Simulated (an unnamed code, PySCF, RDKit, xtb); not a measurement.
# [BCSe2]+: a search for the lowest isomer, part 2 of 2

Given the formula [BCSe2]+ (charge +1) and nothing else, which arrangement of the atoms is the most stable in the gas at 298.15 K, and what are its properties?

xtb, the unnamed code and PySCF; isolated molecules. The steps go on from the part before.

## (12) Density, orbitals and dipole (PBE0/def2-TZVPD)

File input.yaml:

```yaml
crystal:
  periodic: [false, false, false]
  atoms:
    - symbol: C
      position_ang: [0.000000, 0.000000, -0.759029]
    - symbol: B
      position_ang: [0.000000, 0.000000, 0.712159]
    - symbol: Se
      position_ang: [0.000000, 0.000000, -2.400066]
    - symbol: Se
      position_ang: [0.000000, 0.000000, 2.446937]
basis:
  gaussian:
    orbitals: def2-TZVPD
total_charge: 1
magnetization:
  spin_polarized: false
hamiltonian:
  xc: pbe0
output:
  forces: true
  orbitals: {seedname: orbitals}
```

Run with:

```bash
$ dft run input.yaml --threads 2 --pin off --max-ram 4350MiB --events-out events.jsonl --progress --plain --runs-dir runs
```

Standard output, cut to the lines that bear on the results:

```text
Warning: RAYON_NUM_THREADS=2 ignored (pool sized by the plan → 2); use --threads N
Functional definition: PBE0
  name "PBE0"
[...]
1245 factors; their error is unknown
[...]
mean field -132386.06321435 eV, -4865.0980886307 hartree, gradient 5.5e-5 eV, S^2 0.000000; 0 other end points of the search recorded, 0 dependent functions left out
[...]
reference -132386.06324427 eV, -4865.0980897303 hartree; 39, 39 occupied and 149, 149 virtual orbitals, 1245 factors
Total energy: -132386.06324427 eV, -4865.0980897303 hartree
Atom 0 at     0.000000     0.000000    -0.759029 Å, force     0.000000     0.000000    -0.536636 eV/Å
Atom 1 at     0.000000     0.000000     0.712159 Å, force    -0.000000     0.000000     0.355744 eV/Å
Atom 2 at     0.000000     0.000000    -2.400066 Å, force     0.000000    -0.000000     0.672279 eV/Å
Atom 3 at     0.000000     0.000000     2.446937 Å, force    -0.000000    -0.000000    -0.491388 eV/Å
Dipole moment:    -0.000000     0.000000    -0.664422 e Å
```

It took 9.9 s on 2 threads of Arm Neoverse V1, shared host; peak memory 0.56 GiB.

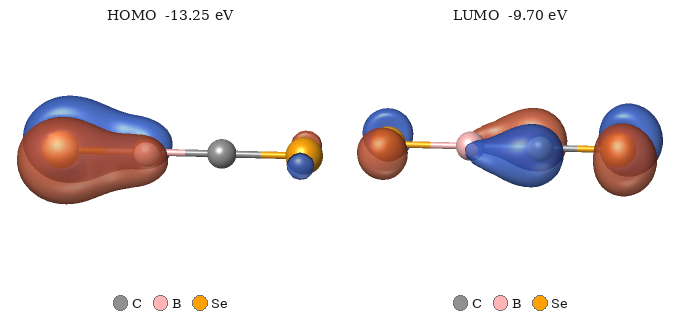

Frontier orbitals of this run, surfaces at ±0.2 Å^-3/2.

## (13) Frequencies after a tight-binding relaxation (GFN2-xTB)

File start.xyz:

```xyz
4
c860a
C      0.000000     0.000000    -0.759029
B      0.000000     0.000000     0.712159
Se     0.000000     0.000000    -2.400066
Se     0.000000     0.000000     2.446937
```

Run with:

```bash
$ xtb start.xyz --gfn 2 --ohess tight --chrg 1
```

Standard output, cut to the lines that bear on the results:

```text
* xtb version 6.7.1
[...]
          :  # basis functions                  28          :
[...]
          :  # electrons                        18          :
[...]
          :  Hamiltonian                  GFN2-xTB          :
[...]
          :  net charge                          1          :
          :  unpaired electrons                  0          :
[...]
   *** convergence criteria satisfied after 16 iterations ***
[...]
   *** GEOMETRY OPTIMIZATION CONVERGED AFTER 5 ITERATIONS ***
[...]
   *** convergence criteria satisfied after 3 iterations ***
[...]
         ::                     SUMMARY                     ::
         :::::::::::::::::::::::::::::::::::::::::::::::::::::
         :: total energy              -9.237564896959 Eh    ::
         :: gradient norm              0.000123034188 Eh/a0 ::
         :: HOMO-LUMO gap              1.623571612978 eV    ::
         ::.................................................::
         :: SCC energy                -9.342256509620 Eh    ::
         :: -> isotropic ES            0.104444605290 Eh    ::
         :: -> anisotropic ES         -0.005434755243 Eh    ::
         :: -> anisotropic XC          0.002368182136 Eh    ::
         :: -> dispersion             -0.003097325069 Eh    ::
         :: repulsion energy           0.104691612661 Eh    ::
         :: add. restraining           0.000000000000 Eh    ::
         :: total charge               1.000000000000 e     ::
         :::::::::::::::::::::::::::::::::::::::::::::::::::::
[...]
         9        2.0000           -0.5825355             -15.8516 (HOMO)
        10                         -0.5228703             -14.2280 (LUMO)
[...]
     #   Z          covCN         q      C6AA      α(0)
     1   6          1.889    -0.054    32.574     9.218
     2   5          1.820     0.183    38.488    13.069
     3  34          0.986     0.526   210.595    25.431
     4  34          0.909     0.345   215.888    25.750
[...]
molecular dipole:
                 x           y           z       tot (Debye)
 q only:       -0.000      -0.000      -0.476
   full:       -0.000      -0.000      -0.988       2.511
molecular quadrupole (traceless):
[...]
          | TOTAL ENERGY               -9.237564896961 Eh   |
          | TOTAL ENTHALPY             -9.222569538169 Eh   |
          | TOTAL FREE ENERGY          -9.256743801002 Eh   |
          | GRADIENT NORM               0.000123145441 Eh/α |
[...]
```

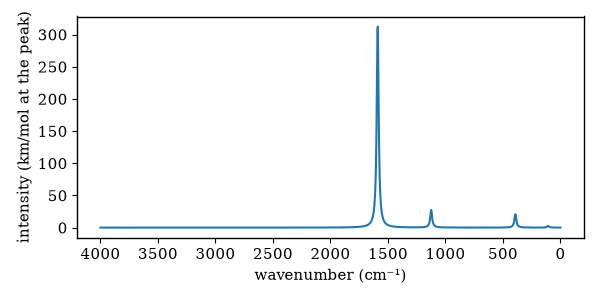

Harmonic infrared spectrum, unscaled, lines broadened by 10 cm⁻¹.

## (14) Electronic excitations (TD-B3LYP/def2-SVPD)

An in-house driver calls PySCF's response routines at TD-B3LYP/def2-SVPD; it has no typed input.

Standard output:

```text
coarse grid: 25024 points
cycle   1  E = -4865.1147017174  dE = -8.695e-01  |g| = 4.064e-01  |ddm| = 3.584e+00
cycle   2  E = -4863.7665453495  dE =  1.348e+00  |g| = 1.662e+00  |ddm| = 2.561e+00
cycle   3  E = -4865.1620579235  dE = -1.396e+00  |g| = 2.827e-01  |ddm| = 2.186e+00
cycle   4  E = -4865.1667275538  dE = -4.670e-03  |g| = 1.805e-01  |ddm| = 3.970e-01
cycle   5  E = -4865.1737633391  dE = -7.036e-03  |g| = 8.610e-02  |ddm| = 2.570e-01
cycle   6  E = -4865.1763145333  dE = -2.551e-03  |g| = 1.730e-02  |ddm| = 9.568e-02
cycle   7  E = -4865.1764431390  dE = -1.286e-04  |g| = 5.118e-03  |ddm| = 2.020e-02
cycle   8  E = -4865.1764578454  dE = -1.471e-05  |g| = 1.332e-03  |ddm| = 9.992e-03
cycle   9  E = -4865.1764582607  dE = -4.153e-07  |g| = 2.925e-04  |ddm| = 1.716e-03
final grid: 48568 points
cycle  10  E = -4865.1764380350  dE =  4.617e-07  |g| = 1.061e-03  |ddm| = 2.013e-03
cycle  11  E = -4865.1764315427  dE =  6.492e-06  |g| = 4.029e-03  |ddm| = 7.326e-03
cycle  12  E = -4865.1764385266  dE = -6.984e-06  |g| = 1.658e-04  |ddm| = 5.690e-03
cycle  13  E = -4865.1764385347  dE = -8.008e-09  |g| = 5.141e-05  |ddm| = 1.956e-04
cycle  14  E = -4865.1764385354  dE = -7.403e-10  |g| = 5.819e-06  |ddm| = 5.330e-05
converged SCF energy = -4865.1764385354

Static polarisability (au): isotropic 85.909, principal 45.252 45.252 167.224

Singlet excitations
state   eV       nm        f      main configurations
  1   2.0293    611.0   0.00000   H->L 0.50, H-1->L+1 0.50
  2   2.2832    543.0   0.00000   H-1->L+1 0.49, H->L 0.49
  3   2.2832    543.0   0.00000   H-1->L 0.49, H->L+1 0.49
  4   4.2786    289.8   0.00000   H-4->L+1 0.50, H-3->L 0.50
  5   4.4431    279.0   0.80384   H->L+1 0.46, H-1->L 0.46
  6   4.5953    269.8   0.00000   H-3->L+1 0.48, H-4->L 0.48
  7   4.5953    269.8   0.00000   H-3->L 0.48, H-4->L+1 0.48
  8   4.9052    252.8   0.00718   H-2->L 0.61, H-2->L+1 0.38

Triplet excitations (Tamm-Dancoff, eV): 1.5481 1.7597 1.7597
```

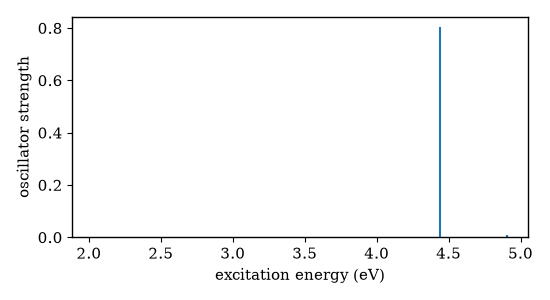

Vertical excitations as sticks.

The roots found:

| excited state | energy (eV) | strength |
| --- | --- | --- |
| 1 | 2.029 | 0.0000 |
| 2 | 2.283 | 0.0000 |
| 3 | 2.283 | 0.0000 |
| 4 | 4.279 | 0.0000 |
| 5 | 4.443 | 0.8038 |
| 6 | 4.595 | 0.0000 |
| 7 | 4.595 | 0.0000 |
| 8 | 4.905 | 0.0072 |

## (15) NMR shieldings (GIAO PBE0/pcSseg-1)

An in-house driver calls PySCF's response routines at GIAO PBE0/pcSseg-1; it has no typed input.

Standard output:

```text
coarse grid: 25024 points
cycle   1  E = -4864.4744302705  dE = -1.068e+00  |g| = 1.024e+00  |ddm| = 2.725e+00
cycle   2  E = -4863.4486779692  dE =  1.026e+00  |g| = 1.648e+00  |ddm| = 2.133e+00
cycle   3  E = -4864.3022729585  dE = -8.536e-01  |g| = 8.454e-01  |ddm| = 2.449e+00
cycle   4  E = -4864.5477444174  dE = -2.455e-01  |g| = 1.858e-01  |ddm| = 1.094e+00
cycle   5  E = -4864.5518857889  dE = -4.141e-03  |g| = 1.118e-01  |ddm| = 2.601e-01
cycle   6  E = -4864.5550238493  dE = -3.138e-03  |g| = 5.901e-02  |ddm| = 1.371e-01
cycle   7  E = -4864.5559555394  dE = -9.317e-04  |g| = 2.414e-02  |ddm| = 5.102e-02
cycle   8  E = -4864.5561639344  dE = -2.084e-04  |g| = 3.990e-03  |ddm| = 2.879e-02
cycle   9  E = -4864.5561686579  dE = -4.723e-06  |g| = 9.432e-04  |ddm| = 4.303e-03
final grid: 48568 points
cycle  10  E = -4864.5561290364  dE =  2.691e-06  |g| = 2.783e-03  |ddm| = 4.404e-03
cycle  11  E = -4864.5561018865  dE =  2.715e-05  |g| = 8.788e-03  |ddm| = 1.365e-02
cycle  12  E = -4864.5561320171  dE = -3.013e-05  |g| = 4.811e-04  |ddm| = 1.039e-02
cycle  13  E = -4864.5561320805  dE = -6.341e-08  |g| = 1.362e-04  |ddm| = 4.136e-04
cycle  14  E = -4864.5561320847  dE = -4.130e-09  |g| = 1.339e-05  |ddm| = 1.060e-04
cycle  15  E = -4864.5561320847  dE = -4.457e-11  |g| = 5.723e-06  |ddm| = 1.997e-05
converged SCF energy = -4864.5561320847

GIAO shielding tensors (ppm)
atom      isotropic    diamagn.    paramagn.     s11        s22        s33       span
  0 C      -29.587     263.332    -292.920   -188.565   -188.565    288.368    476.932
  1 B       59.736     205.443    -145.708    -24.610    -24.610    228.427    253.037
  2 Se    1283.033    2995.446   -1712.413    423.232    423.233   3002.634   2579.402
  3 Se    1333.103    2997.858   -1664.754    498.039    498.040   3003.231   2505.192
```

Isotropic shieldings, averaged over atoms that the bond graph makes equivalent (absolute, not shifts; non-relativistic, which misses 10 ppm and more beside bromine and heavier atoms):

| atoms | shielding (ppm) |
| --- | --- |
| C1 | -29.6 |
| B2 | 59.7 |
| Se3 | 1283.0 |
| Se4 | 1333.1 |

## (16) One electron fewer at the same geometry (PBE0/def2-TZVPD)

File input.yaml:

```yaml
crystal:
  periodic: [false, false, false]
  atoms:
    - {symbol: C, position_ang: [0.000000, 0.000000, -0.759029]}
    - {symbol: B, position_ang: [0.000000, 0.000000, 0.712159]}
    - {symbol: Se, position_ang: [0.000000, 0.000000, -2.400066]}
    - {symbol: Se, position_ang: [0.000000, 0.000000, 2.446937]}
basis:
  gaussian: {orbitals: def2-TZVPD}
total_charge: 2
magnetization: {spin_polarized: true, initial_magnetization: 1}
hamiltonian: {xc: pbe0}
```

Run with:

```bash
$ dft run input.yaml --threads 2 --pin off --max-ram 4350MiB --events-out events.jsonl --progress --plain --runs-dir runs
```

Standard output:

```text
Warning: RAYON_NUM_THREADS=2 ignored (pool sized by the plan → 2); use --threads N
[... 2 set-up lines as earlier in the session ...]
  parameter a = 0.25
  parameter kappa = 0.804
  parameter beta = 0.06672455060314922
  exchange = (1 - a)*pbe_x(kappa = kappa, mu = beta*pi^2/3) + a*exact_x
  correlation = pbe_c(beta = beta)
1245 factors; their error is unknown
mean field evaluation 1: about -132340.3997 eV, gradient 7.6e1 eV
mean field evaluation 2: about -132235.1252 eV, gradient 1.2e2 eV
mean field evaluation 4: about -132362.1392 eV, gradient 3.4e1 eV
mean field evaluation 8: about -132370.3131 eV, gradient 3.2e-1 eV
mean field evaluation 16: about -132370.8931 eV, gradient 1.6e-2 eV
mean field evaluation 32: about -132370.8931 eV, gradient 5.2e-5 eV
mean field -132370.89312367 eV, -4864.5405980811 hartree, gradient 3.1e-5 eV, S^2 0.769310; 4 other end points of the search recorded, 0 dependent functions left out
reference -132370.89315217 eV, -4864.5405991284 hartree; 39, 38 occupied and 149, 150 virtual orbitals, 1245 factors
Total energy: -132370.89315217 eV, -4864.5405991284 hartree
```

Run time: 26 s. Hardware: 2 threads of Arm Neoverse V1, shared host; peak memory 0.81 GiB.

Difference from the parent: 15.17 eV.

## (17) One electron more at the same geometry (PBE0/def2-TZVPD)

Changes to input.yaml since step 16:

```diff
@@ -8,5 +8,10 @@
 basis:
-  gaussian: {orbitals: def2-TZVPD}
-total_charge: 2
-magnetization: {spin_polarized: true, initial_magnetization: 1}
-hamiltonian: {xc: pbe0}
+  gaussian:
+    orbitals: def2-TZVPD
+magnetization:
+  spin_polarized: true
+  initial_magnetization: 1
+hamiltonian:
+  xc: {name: PBE0}
+scf:
+  lower_state_search: off
```

Run with:

```bash
$ dft run input.yaml --threads 2 --pin off --max-ram 4350MiB --events-out events.jsonl --progress --plain --runs-dir runs
```

Standard output, cut to the lines that bear on the results:

```text
Warning: RAYON_NUM_THREADS=2 ignored (pool sized by the plan → 2); use --threads N
[... 2 set-up lines as earlier in the session ...]
[...]
1245 factors; their error is unknown
[...]
mean field -132393.87234956 eV, -4865.3850690567 hartree, gradient 5.7e-6 eV, S^2 0.756241; 0 other end points of the search recorded, 0 dependent functions left out
reference -132393.87239159 eV, -4865.3850706011 hartree; 40, 39 occupied and 148, 149 virtual orbitals, 1245 factors
Total energy: -132393.87239159 eV, -4865.3850706011 hartree
Checks for a lower state left out: stability, starts, cluster_reference, orbital_swaps, neighbouring_geometries, increment
```

It took 9.6 s on 2 threads of Arm Neoverse V1, shared host; peak memory 0.67 GiB.

Parent less the species with the added electron: 7.81 eV.

## (18) The triplet at the same geometry (PBE0/def2-TZVPD)

Changes to input.yaml since step 17:

```diff
@@ -10,8 +10,7 @@
     orbitals: def2-TZVPD
+total_charge: 1
 magnetization:
   spin_polarized: true
-  initial_magnetization: 1
+  initial_magnetization: 2
 hamiltonian:
-  xc: {name: PBE0}
-scf:
-  lower_state_search: off
+  xc: pbe0
```

Run with:

```bash
$ dft run input.yaml --threads 2 --pin off --max-ram 4350MiB --events-out events.jsonl --progress --plain --runs-dir runs
```

Standard output, cut to the lines that bear on the results:

```text
Warning: RAYON_NUM_THREADS=2 ignored (pool sized by the plan → 2); use --threads N
[... 7 set-up lines as earlier in the session ...]
1245 factors; their error is unknown
mean field evaluation 1: about -132365.7160 eV, gradient 5.9e1 eV
mean field evaluation 2: about -132286.2786 eV, gradient 1.1e2 eV
mean field evaluation 4: about -132380.9849 eV, gradient 2.0e1 eV
mean field evaluation 8: about -132383.5699 eV, gradient 2.7e-1 eV
mean field evaluation 16: about -132384.1487 eV, gradient 1.1e-2 eV
mean field evaluation 32: about -132384.3987 eV, gradient 1.4e-3 eV
mean field evaluation 64: about -132384.3987 eV, gradient 1.2e-5 eV
mean field -132384.39865507 eV, -4865.0369172054 hartree, gradient 2.5e-5 eV, S^2 2.009234; 6 other end points of the search recorded, 0 dependent functions left out
reference -132384.39868493 eV, -4865.0369183030 hartree; 40, 38 occupied and 148, 150 virtual orbitals, 1245 factors
Total energy: -132384.39868493 eV, -4865.0369183030 hartree
```

Run time: 57 s. Hardware: 2 threads of Arm Neoverse V1, shared host; peak memory 0.84 GiB.

It lies 1.66 eV above the singlet.

## (19) What came out

The summary covers parts 1 to 2.

| quantity | value |
| --- | --- |
| lowest structure found | [Se]=BC#[Se+], singlet, C∞v |
| next finalist | [Se]1B2[Se+]=C12, singlet, 45.9 kcal/mol higher in G |
| share at equilibrium, among the finalists | 100.0 % |
| funnel | 29 starts, 10 minima at GFN2-xTB, 8 screening runs, 3 relaxed, 2 ranked |
| harmonic wavenumbers, lowest and highest (B3LYP-D3(BJ)/def2-SVP) | 115 and 1575 cm⁻¹ |
| rotational constants, same geometry | 0.01793 cm⁻¹ |
| HOMO energy (PBE0/def2-TZVPD) | -13.25 eV |
| LUMO energy (PBE0/def2-TZVPD) | -9.70 eV |
| HOMO–LUMO gap (PBE0/def2-TZVPD) | 3.54 eV |
| lowest excitation (TD-B3LYP/def2-SVPD) | 2.03 eV (f = 0.000) |
| lowest triplet excitation, same level, Tamm-Dancoff | 1.55 eV |
| vertical ionisation energy | 15.17 eV |
| vertical recombination energy (electron added) | 7.81 eV |
| vertical triplet less singlet | +1.66 eV |

The lowest structure found is `[Se]=BC#[Se+]`. The margin of 45.9 kcal/mol over the next finalist is beyond the usual error of the last level; it says nothing of structures that weren't ranked. GFN2-xTB, HF/STO-3G, r2SCAN-D4/def2-SVP, B3LYP-D3(BJ)/def2-SVP, HF/def2-TZVPP and MP2/def2-TZVPP already put its bonding pattern lowest among the structures in one piece. Lowest found is not proven lowest: the search is finite, and each finalist counts with one conformer.
